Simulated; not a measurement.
```xyz
31

Ni   -0.6748   -0.3743   -1.4973
O     0.7113   -0.1456    1.8264
S     1.3215   -0.4761    3.2218
C    -0.0930   -0.5684    4.3363
C     2.0412    1.0752    3.7947
H     0.2783   -0.7185    5.3614
H    -0.6825    0.3573    4.2596
H    -0.6861   -1.4414    4.0306
H     1.2805    1.8694    3.7613
H     2.8825    1.3059    3.1265
H     2.4180    0.9301    4.8187
N     0.5066    1.0493   -3.3760
H     1.5136    0.8730   -3.4538
H     0.4585    2.0679   -3.2704
H     0.1696    0.8997   -4.3329
N     0.9236   -1.0854   -0.6859
H     1.7794   -0.6956   -1.0969
H     1.0309   -2.1030   -0.7431
H     0.9609   -0.8517    0.3464
N    -2.4071    0.2687   -2.1336
H    -3.1540    0.1422   -1.4392
H    -2.7739   -0.1632   -2.9885
H    -2.3865    1.2735   -2.3417
N    -0.6451    1.0453   -0.1854
H    -1.5431    1.4915    0.0242
H    -0.0268    1.8062   -0.4889
H    -0.2592    0.7220    0.7367
N    -0.7337   -1.8955   -2.7125
H    -1.2232   -1.7266   -3.5978
H    -1.1882   -2.7227   -2.3043
H     0.2008   -2.2092   -2.9966
```

Geometry: r2SCAN-D4/def2-SVP.

Computed with an electronic-structure code, RKS PBE0-D4/def2-TZVP.

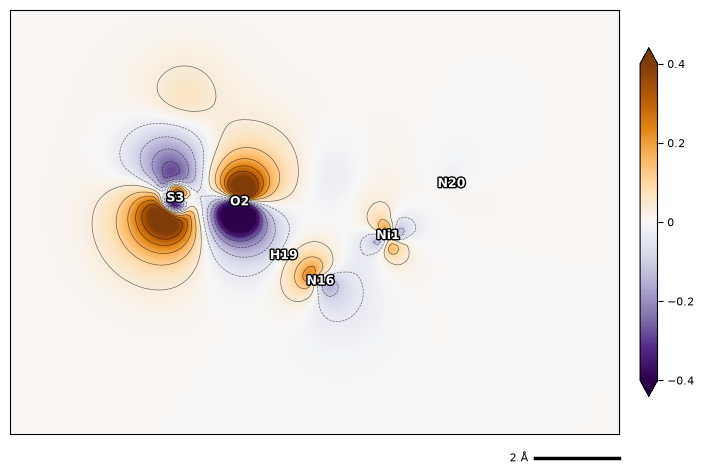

H12N4Ni···C2H6OS···NH3 (charge +2). One frontier orbital on the plane of atoms Ni1, N16 and H19 (values in Å⁻³ᐟ²; the overall sign is arbitrary).

Q: Which orbital is it: HOMO or LUMO?

A: The HOMO, at −13.45 eV. It lies mainly on O2 (about 40 %), S3 (about 40 %), C5 (about 5 %) and C4 (about 5 %).

Run time: the PBE0-D4/def2-TZVP single point behind this (31 atoms in its input) needed 2.8 s (wall time) on one NVIDIA H100 GPU, with 2 threads of AMD EPYC 7R13. Command: `dft run in.yaml --threads 2 --pin off --events-out ev --progress --plain --max-ram 22528MiB --backend cuda --devices 0, --max-vram 18GiB`. The host and GPU were shared with other jobs. The program was a development build.
